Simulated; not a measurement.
**FH₆OSn₂ (charge +1): density, localisation and related maps**

Input

```
basis:
  gaussian:
    orbitals: def2-TZVPD
crystal:
  periodic: [false, false, false]
  atoms:
    - {symbol: F, position_ang: [-1.767026, 0.179241, 1.574163]}
    - {symbol: O, position_ang: [0.267505, 1.112633, 0.065817]}
    - {symbol: Sn, position_ang: [-1.902388, 0.635978, -0.305665]}
    - {symbol: Sn, position_ang: [-1.830067, -1.715795, -1.905680]}
    - {symbol: H, position_ang: [0.755496, 1.916328, -0.182204]}
    - {symbol: H, position_ang: [0.423656, 0.950648, 1.016751]}
    - {symbol: H, position_ang: [-2.461928, 2.256671, -0.315117]}
    - {symbol: H, position_ang: [-3.471899, -2.120795, -2.031832]}
    - {symbol: H, position_ang: [-1.099716, -1.170113, -3.337476]}
    - {symbol: H, position_ang: [-0.880543, -2.724645, -0.927609]}
total_charge: 1
hamiltonian:
  xc: pbe0
output: {forces: true, orbitals: {seedname: orbitals}}
```

Command:

```sh
dft run input.yaml --threads 2 --pin off --max-ram 4350MiB --events-out events.jsonl --progress --plain --runs-dir runs
```

Geometry: r2SCAN-D4/def2-SVP; core potentials replace the inner electrons of Sn.

Computed with isolated molecule in a Gaussian basis; Kohn-Sham density functional theory, functional PBE0.

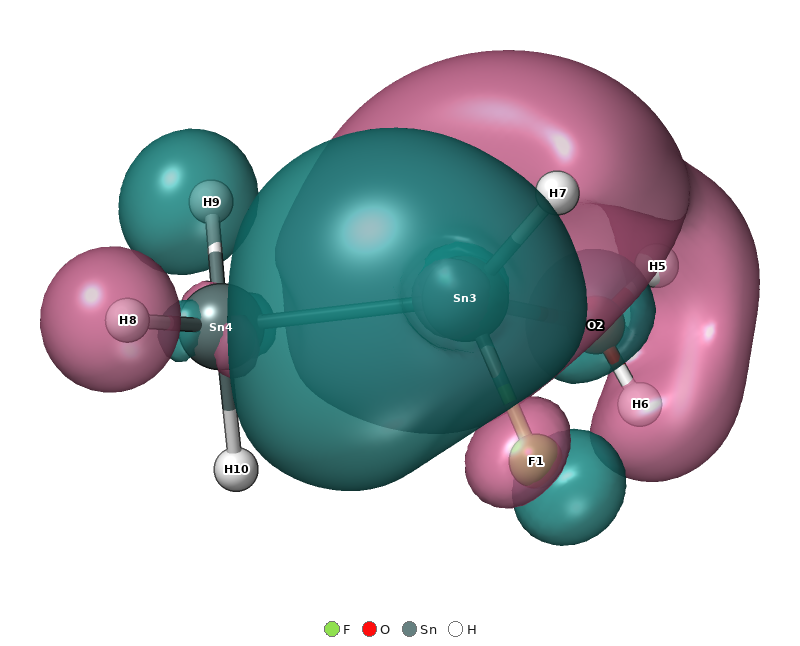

Figure 1. The LUMO at ±0.05 Å⁻³ᐟ² (teal and pink are the two phases), seen from one side.

What is the character of this orbital?

It lies mainly on Sn3 (about 65 %), Sn4 (about 10 %) and O2 (about 5 %). Its energy is −6.46 eV.

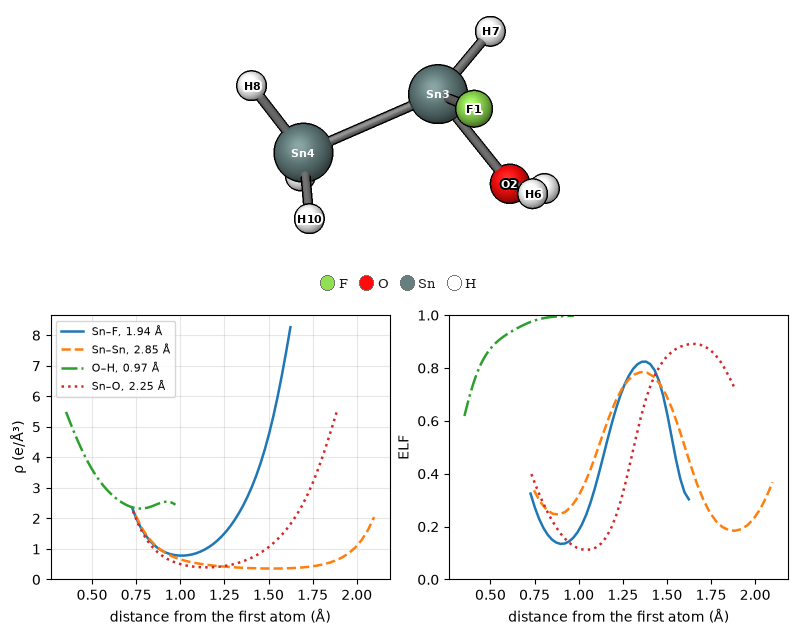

Figure 2. Electron density and ELF along straight lines between neighbouring atoms. The curves leave out the atomic cores. The structure is drawn too.

Compare the contacts.

Sn–F (1.94 Å): the density is about 0.8 e/Å³ at the midpoint; the ELF peaks at about 0.80 in the valence shell of F, 0.6 Å from its nucleus, and drops to about 0.15 between the two atoms.
Sn–Sn (2.85 Å): the density is about 0.37 e/Å³ at the midpoint; the ELF peaks at about 0.80 between the atoms: localised, covalent bonding.
O–H (0.97 Å): ρ at the midpoint is about 3.7 e/Å³; the ELF climbs to about 1 towards the hydrogen, as it does in any bond to H: an ordinary covalent bond to hydrogen.
Sn–O (2.25 Å): the density is about 0.4 e/Å³ at the midpoint; the ELF peaks at about 0.90 in the valence shell of O, 0.6 Å from its nucleus, and drops to about 0.10 between the two atoms.

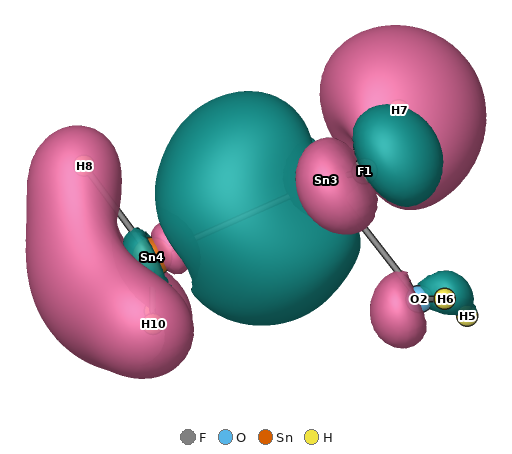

Figure 3. The HOMO at ±0.06 Å⁻³ᐟ² (teal and pink are the two phases), seen across its widest extent.

Describe this orbital and give its energy.

By Hirshfeld shares it lies mainly on Sn3 (about 40 %), Sn4 (about 25 %), H7 (about 15 %) and F1 (about 10 %). Its energy is −12.85 eV.

Time and hardware: the run behind this (10 atoms in its input) took 12 s (wall time) on 2 threads of Intel Xeon Platinum 8259CL (Skylake/Cascade Lake). The host was shared, so the time is rough. The program was a development build.
